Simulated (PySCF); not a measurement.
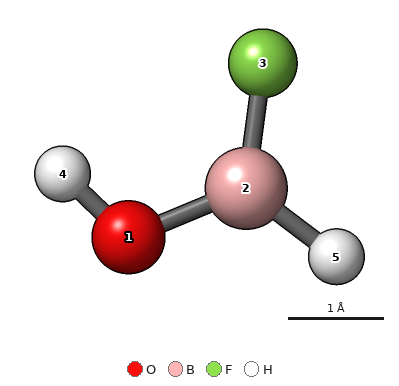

*The starting structure (ball-and-stick view, seen at an oblique angle; atoms are numbered from 1 in the order of the input).*

Bond lengths as drawn: B–F 1.33 Å, B–H 1.19 Å, B–O 1.34 Å and H–O 0.96 Å.

BH2OF: geometry relaxation (part 1 of 2)

BH2OF, computed with PBE0/cc-pVDZ, RKS (PySCF 2.14.0).

The geometry comes from this level: PBE0-D4/def2-TZVP symmetrised. Figures and captions count atoms from 1; the log counts them from 0 in places.

## Input file (run.py)
```python
from pyscf import gto, dft, symm
from pyscf.hessian import thermo
from pyscf.geomopt.geometric_solver import kernel as optimise

system = gto.Mole()
system.atom = '''
O       -1.129569       0.237572       0.409498
B        0.200831       0.049972       0.453698
F        0.875031      -0.243528      -0.656902
H       -1.501369       0.137572      -0.473202
H        0.784131       0.145572       1.488598
'''
system.charge = 0
system.max_memory = 1860
system.verbose = 3
system.basis = 'cc-pvdz'
system.build()

mf = dft.RKS(system, xc='pbe0')
mf.grids.level = 5
mf.conv_tol = 1e-10
converged, mol_eq = optimise(mf, maxsteps=60, convergence_set='GAU_TIGHT')
print('converged:', converged)
print(mol_eq.tostring())

mf.reset(mol_eq)
system = mol_eq
mf.kernel()
if not mf.converged:
    mf = mf.newton().run(mf.mo_coeff, mf.mo_occ)
etot = mf.e_tot
print('E = %.10f Eh' % etot)
hess = mf.Hessian().kernel()
modes = thermo.harmonic_analysis(system, hess)
thermo.dump_normal_mode(system, modes)
symm.geom.TOLERANCE = 1e-3  # for the symmetry number
th = thermo.thermo(mf, modes['freq_au'], 298.15, 101325)
thermo.dump_thermo(system, th)
```

Run as:
```bash
OMP_NUM_THREADS=1 python run.py
```

## Log
```
#|     Arguments passed to driver run_optimizer():      |#
convergence_set           GAU_TIGHT
customengine              <pyscf.geomopt.geometric_solver.PySCFEngine object>
maxiter                   60
----------------------------------------------------------
Custom engine selected.
Bonds will be generated from interatomic distances less than 1.20 times sum of covalent radii
15 internal coordinates being used (instead of 15 Cartesians)
Internal coordinate system (atoms numbered from 1):
Distance 1-2
Distance 1-4
Distance 2-3
Distance 2-5
Angle 2-1-4
Angle 1-2-5
Angle 3-2-5
Out-of-Plane 2-1-3-5
Dihedral 4-1-2-3
Dihedral 4-1-2-5
Translation-X 1-5
Translation-Y 1-5
Translation-Z 1-5
Rotation-A 1-5
Rotation-B 1-5
Rotation-C 1-5
<class 'geometric.internal.Distance'> : 4
<class 'geometric.internal.Angle'> : 3
<class 'geometric.internal.OutOfPlane'> : 1
<class 'geometric.internal.Dihedral'> : 2
<class 'geometric.internal.TranslationX'> : 1
<class 'geometric.internal.TranslationY'> : 1
<class 'geometric.internal.TranslationZ'> : 1
<class 'geometric.internal.RotationA'> : 1
<class 'geometric.internal.RotationB'> : 1
<class 'geometric.internal.RotationC'> : 1
> ===== Optimization Info: ====
> Job type: Energy minimization
> Maximum number of optimization cycles: 60
> Initial / maximum trust radius (Angstrom): 0.100 / 0.300
> Convergence Criteria:
> Will converge when all 5 criteria are reached:
>  |Delta-E| < 1.00e-06
>  RMS-Grad  < 1.00e-05
>  Max-Grad  < 1.50e-05
>  RMS-Disp  < 4.00e-05
>  Max-Disp  < 6.00e-05
> === End Optimization Info ===

Geometry optimization cycle 1
Cartesian coordinates (Angstrom)
 Atom        New coordinates             dX        dY        dZ
   O  -1.129569   0.237572   0.409498    0.000000  0.000000  0.000000
   B   0.200831   0.049972   0.453698    0.000000  0.000000  0.000000
   F   0.875031  -0.243528  -0.656902    0.000000  0.000000  0.000000
   H  -1.501369   0.137572  -0.473202    0.000000  0.000000  0.000000
   H   0.784131   0.145572   1.488598    0.000000  0.000000  0.000000

WARN: Mole.unit (angstrom) is changed to Bohr

converged SCF energy = -201.020490477145
--------------- RKS_Scanner gradients ---------------
         x                y                z
0 O     0.0016966480    -0.0011544985    -0.0051684504
1 B     0.0046061168    -0.0011111202    -0.0024852910
2 F    -0.0049387941     0.0022646983     0.0088153067
3 H    -0.0001048810     0.0006242743     0.0034765687
4 H    -0.0012642965    -0.0006258114    -0.0046324173
----------------------------------------------
cycle 1: E = -201.020490477  dE = -201.02  norm(grad) = 0.0142379
Step    0 : Gradient = 6.367e-03/1.036e-02 (rms/max) Energy = -201.0204904771
Hessian Eigenvalues: 2.30000e-02 3.13843e-02 5.00000e-02 ... 5.48303e-01 5.62546e-01 5.90449e-01

Geometry optimization cycle 2
Cartesian coordinates (Angstrom)
 Atom        New coordinates             dX        dY        dZ
   O  -1.132756   0.239056   0.415202   -0.003187  0.001484  0.005704
   B   0.199176   0.049765   0.450901   -0.001655 -0.000207 -0.002797
   F   0.877358  -0.245690  -0.667887    0.002327 -0.002162 -0.010985
   H  -1.496642   0.136778  -0.473898    0.004727 -0.000794 -0.000696
   H   0.782195   0.147381   1.497070   -0.001936  0.001809  0.008472
converged SCF energy = -201.020687898951
--------------- RKS_Scanner gradients ---------------
         x                y                z
0 O     0.0000804642    -0.0000685111    -0.0003313632
1 B     0.0000430314    -0.0004875515    -0.0027302232
2 F    -0.0002190590     0.0003886159     0.0020523731
3 H    -0.0000871125     0.0001597200     0.0008408248
4 H     0.0001772754     0.0000054731     0.0001742383
----------------------------------------------
cycle 2: E = -201.020687899  dE = -0.000197422  norm(grad) = 0.0036094
Step    1 : Displace = 7.596e-03/1.135e-02 (rms/max) Trust = 1.000e-01 (=) Grad = 1.614e-03/2.774e-03 (rms/max) E (change) = -201.0206878990 (-1.974e-04) Quality = 1.090
Hessian Eigenvalues: 2.30000e-02 3.13843e-02 4.99993e-02 ... 5.13250e-01 5.58746e-01 5.64136e-01

Geometry optimization cycle 3
Cartesian coordinates (Angstrom)
 Atom        New coordinates             dX        dY        dZ
   O  -1.132341   0.238777   0.413874    0.000415 -0.000278 -0.001328
   B   0.199860   0.051344   0.460023    0.000684  0.001579  0.009122
   F   0.856517  -0.243965  -0.676215   -0.020841  0.001725 -0.008328
   H  -1.481960   0.133203  -0.482155    0.014682 -0.003575 -0.008257
   H   0.787632   0.148091   1.505452    0.005437  0.000710  0.008382
converged SCF energy = -201.020646184193
--------------- RKS_Scanner gradients ---------------
         x                y                z
0 O     0.0009592312    -0.0004298053    -0.0016485435
1 B     0.0012169144     0.0001902060     0.0020910469
2 F    -0.0020656274     0.0000822839    -0.0012459613
3 H    -0.0005913233    -0.0000299006    -0.0006641403
4 H     0.0004773257     0.0001868068     0.0014738109
----------------------------------------------
cycle 3: E = -201.020646184  dE = 4.17148e-05  norm(grad) = 0.00433181
Step    2 : Displace = 1.408e-02/2.245e-02 (rms/max) Trust = 1.414e-01 (+) Grad = 1.937e-03/2.427e-03 (rms/max) E (change) = -201.0206461842 (+4.171e-05) Quality = -1.005
Rejecting step - quality is lower than -1.0
Hessian Eigenvalues: 2.30000e-02 3.13843e-02 4.99993e-02 ... 5.13250e-01 5.58746e-01 5.64136e-01

Geometry optimization cycle 4
Cartesian coordinates (Angstrom)
 Atom        New coordinates             dX        dY        dZ
   O  -1.132513   0.238893   0.414455   -0.000171  0.000115  0.000581
   B   0.199530   0.050592   0.455817   -0.000329 -0.000752 -0.004206
   F   0.867211  -0.244891  -0.671995    0.010694 -0.000927  0.004219
   H  -1.489777   0.135039  -0.478107   -0.007817  0.001836  0.004049
   H   0.784965   0.147694   1.501124   -0.002667 -0.000397 -0.004327
converged SCF energy = -201.020698396084
--------------- RKS_Scanner gradients ---------------
         x                y                z
0 O     0.0006014825    -0.0002501262    -0.0009300592
1 B     0.0006036360    -0.0000625571     0.0001608717
2 F    -0.0010036881     0.0001762445     0.0001784672
3 H    -0.0004694200     0.0000597647    -0.0000503634
4 H     0.0002633014     0.0000752686     0.0006471292
----------------------------------------------
cycle 4: E = -201.020698396  dE = -5.22119e-05  norm(grad) = 0.00186388
Step    3 : Displace = 6.902e-03/1.095e-02 (rms/max) Trust = 7.041e-03 (x) Grad = 8.336e-04/1.135e-03 (rms/max) E (change) = -201.0206983961 (-1.050e-05) Quality = 0.332
Hessian Eigenvalues: 2.30000e-02 3.13843e-02 4.99991e-02 ... 5.26538e-01 5.61906e-01 6.34245e-01

Geometry optimization cycle 5
Cartesian coordinates (Angstrom)
 Atom        New coordinates             dX        dY        dZ
   O  -1.133562   0.239399   0.416419   -0.001050  0.000506  0.001963
   B   0.198553   0.050563   0.454506   -0.000977 -0.000029 -0.001311
   F   0.870308  -0.245222  -0.671751    0.003097 -0.000331  0.000244
   H  -1.488942   0.135146  -0.476900    0.000835  0.000107  0.001206
   H   0.783331   0.147534   1.498694   -0.001634 -0.000160 -0.002431
converged SCF energy = -201.020706726655
--------------- RKS_Scanner gradients ---------------
         x                y                z
0 O     0.0000989260    -0.0000032500     0.0000679390
1 B    -0.0000267252     0.0000214197     0.0000832536
2 F     0.0000626241    -0.0000384434    -0.0001425548
3 H    -0.0000485008     0.0000018618    -0.0000283518
4 H    -0.0000912797     0.0000167038     0.0000256638
----------------------------------------------
cycle 5: E = -201.020706727  dE = -8.33057e-06  norm(grad) = 0.000246308
Step    4 : Displace = 2.382e-03/3.097e-03 (rms/max) Trust = 7.041e-03 (=) Grad = 1.102e-04/1.604e-04 (rms/max) E (change) = -201.0207067267 (-8.331e-06) Quality = 0.983
Hessian Eigenvalues: 2.30000e-02 3.13848e-02 4.99871e-02 ... 5.34269e-01 5.63336e-01 6.60183e-01

Geometry optimization cycle 6
Cartesian coordinates (Angstrom)
 Atom        New coordinates             dX        dY        dZ
   O  -1.133749   0.239422   0.416331   -0.000186  0.000023 -0.000087
   B   0.198417   0.050604   0.454566   -0.000136  0.000041  0.000060
   F   0.870093  -0.245072  -0.671583   -0.000215  0.000150  0.000168
   H  -1.488653   0.135093  -0.477112    0.000289 -0.000053 -0.000211
   H   0.783839   0.147462   1.498453    0.000508 -0.000072 -0.000241
converged SCF energy = -201.020706872369
--------------- RKS_Scanner gradients ---------------
         x                y                z
0 O     0.0000229085    -0.0000019561    -0.0000068792
1 B    -0.0000010541    -0.0000069562    -0.0000009280
2 F     0.0000056706    -0.0000046340    -0.0000153531
3 H    -0.0000087682     0.0000039118     0.0000170461
4 H    -0.0000237120     0.0000079091     0.0000120631
----------------------------------------------
cycle 6: E = -201.020706872  dE = -1.45713e-07  norm(grad) = 4.54834e-05
Step    5 : Displace = 3.382e-04/4.550e-04 (rms/max) Trust = 9.958e-03 (+) Grad = 2.034e-05/2.775e-05 (rms/max) E (change) = -201.0207068724 (-1.457e-07) Quality = 1.285
Hessian Eigenvalues: 2.30000e-02 3.15151e-02 4.87507e-02 ... 5.42125e-01 5.56112e-01 6.42437e-01

Geometry optimization cycle 7
Cartesian coordinates (Angstrom)
 Atom        New coordinates             dX        dY        dZ
   O  -1.133792   0.239431   0.416301   -0.000043  0.000009 -0.000030
   B   0.198414   0.050723   0.454542   -0.000003  0.000119 -0.000024
   F   0.869990  -0.244971  -0.671646   -0.000103  0.000102 -0.000063
   H  -1.488435   0.135051  -0.477257    0.000218 -0.000042 -0.000145
   H   0.784134   0.147402   1.498278    0.000295 -0.000060 -0.000175
converged SCF energy = -201.02070688683
--------------- RKS_Scanner gradients ---------------
         x                y                z
0 O    -0.0000039761    -0.0000042879    -0.0000014697
1 B     0.0000035619     0.0000138133    -0.0000037841
2 F    -0.0000034100    -0.0000066006     0.0000063114
3 H     0.0000004787     0.0000002084     0.0000026964
4 H    -0.0000016041    -0.0000048462     0.0000022005
----------------------------------------------
cycle 7: E = -201.020706887  dE = -1.44618e-08  norm(grad) = 1.96887e-05
Step    6 : Displace = 1.723e-04/2.160e-04 (rms/max) Trust = 1.408e-02 (+) Grad = 8.805e-06/1.476e-05 (rms/max) E (change) = -201.0207068868 (-1.446e-08) Quality = 0.968
Hessian Eigenvalues: 2.30004e-02 3.34110e-02 4.21138e-02 ... 5.42718e-01 5.58189e-01 6.44819e-01

Geometry optimization cycle 8
Cartesian coordinates (Angstrom)
 Atom        New coordinates             dX        dY        dZ
   O  -1.133744   0.239438   0.416265    0.000048  0.000007 -0.000036
   B   0.198454   0.050646   0.454486    0.000040 -0.000076 -0.000056
   F   0.870007  -0.244861  -0.671767    0.000017  0.000109 -0.000121
   H  -1.488357   0.135078  -0.477313    0.000078  0.000027 -0.000057
   H   0.784282   0.147449   1.498149    0.000149  0.000047 -0.000129
converged SCF energy = -201.020706885715
--------------- RKS_Scanner gradients ---------------
         x                y                z
0 O    -0.0000055710     0.0000085918     0.0000005622
1 B    -0.0000038767    -0.0000206515     0.0000063954
2 F    -0.0000010028     0.0000047536     0.0000042613
3 H     0.0000013137    -0.0000011764    -0.0000028732
4 H     0.0000041829     0.0000067261    -0.0000024089
----------------------------------------------
cycle 8: E = -201.020706886  dE = 1.11547e-09  norm(grad) = 2.66318e-05
Step    7 : Displace = 6.491e-05/1.124e-04 (rms/max) Trust = 1.992e-02 (+) Grad = 1.191e-05/2.196e-05 (rms/max) E (change) = -201.0207068857 (+1.115e-09) Quality = -0.361
Hessian Eigenvalues: 2.30007e-02 2.46385e-02 4.99999e-02 ... 5.41833e-01 5.58712e-01 6.46640e-01

Geometry optimization cycle 9
Cartesian coordinates (Angstrom)
 Atom        New coordinates             dX        dY        dZ
   O  -1.133680   0.239429   0.416234    0.000064 -0.000009 -0.000031
   B   0.198527   0.050706   0.454397    0.000073  0.000060 -0.000089
   F   0.870052  -0.244816  -0.671871    0.000045  0.000046 -0.000103
   H  -1.488345   0.135086  -0.477325    0.000012  0.000008 -0.000011
   H   0.784348   0.147437   1.498071    0.000066 -0.000013 -0.000078
converged SCF energy = -201.020706887448
--------------- RKS_Scanner gradients ---------------
         x                y                z
0 O    -0.0000031105     0.0000033421     0.0000011602
1 B    -0.0000029894    -0.0000062151     0.0000027446
2 F    -0.0000008922    -0.0000003127     0.0000035820
3 H     0.0000005177    -0.0000007157    -0.0000014795
4 H     0.0000015203     0.0000021500    -0.0000000682
----------------------------------------------
cycle 9: E = -201.020706887  dE = -1.73347e-09  norm(grad) = 1.00459e-05
```

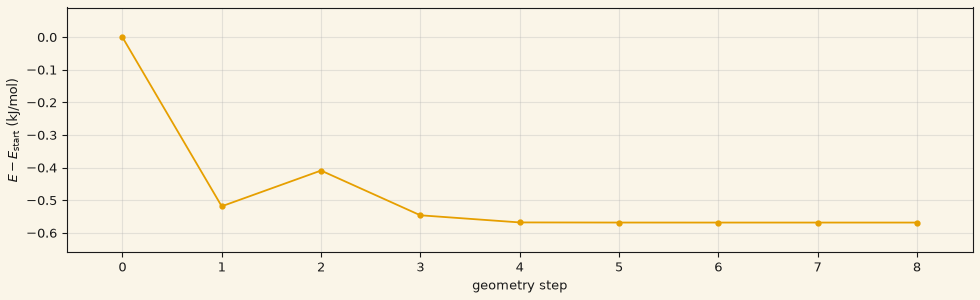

*Progress of the relaxation, step by step (steps are counted from 0).*

Time and hardware: the PySCF run behind this (5 atoms in its input) took 3.8 min (wall time) on one thread of Intel Xeon at 2.5 GHz (Skylake/Cascade Lake). The host was shared with other jobs, which can slow a run.
